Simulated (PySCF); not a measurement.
```xyz
15
charge 0, multiplicity 1
Si   -2.3377    0.6660   -0.3262
N    -0.8987   -0.0262   -0.7704
C     0.1436   -0.0975    0.0244
C     1.2392   -0.7840   -0.3365
C     2.4917   -0.4633    0.3215
N     2.5554    0.3754    1.3181
N     1.4689    0.8315    1.8001
C     0.2708    0.5942    1.2594
H    -3.1442    0.1359    0.9133
H    -1.8665    1.9397    0.1779
H    -3.1375    0.5355   -1.5921
H    -0.8729   -0.4792   -1.6640
H     1.1591   -1.2842   -1.3056
H     3.4434   -0.9669    0.2178
H    -0.4916    0.8941    1.8957
```

Geometry: a frame of a GFN2-xTB molecular-dynamics simulation, not a minimum.

Work out the structure from the coordinates.

It has 15 atoms: 4 carbon, 7 hydrogen, 3 nitrogen and 1 silicon (C₄H₇N₃Si). SMILES: `[SiH3]Nc1ccnnc1`. Independent rings (smallest set): 1 of 6 members, 1 of them aromatic. Among its groups: Si–H bond, Si–N bond. Coordination, clear cases only: 1 Si tetrahedral; 1 N trigonal planar; 3 C trigonal planar; 2 N bent.

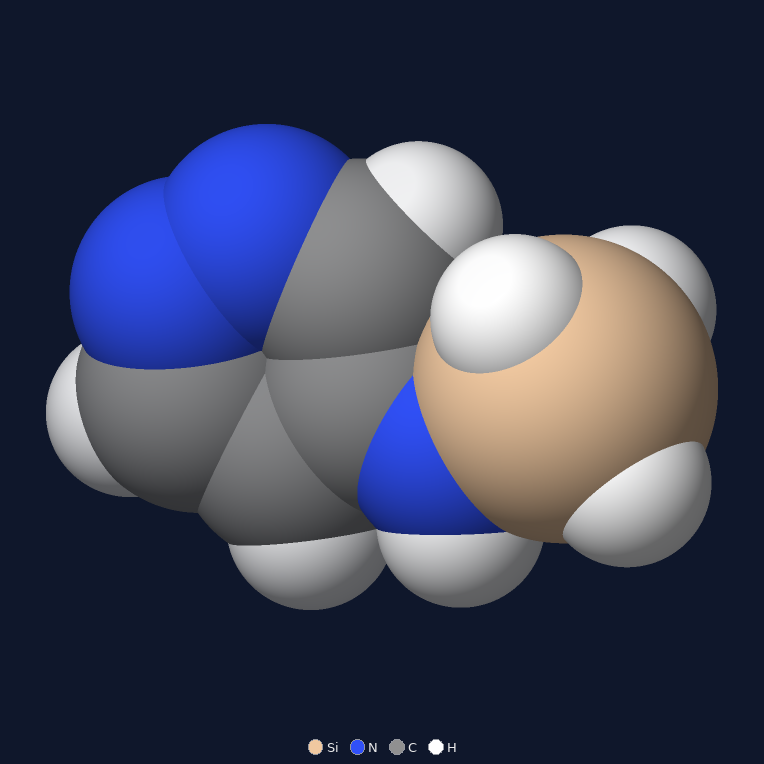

Time and hardware: the PBE0/pcSseg-1 NMR shielding run behind this (15 atoms in its input) took 1.7 min of wall time on one thread (processor not recorded).
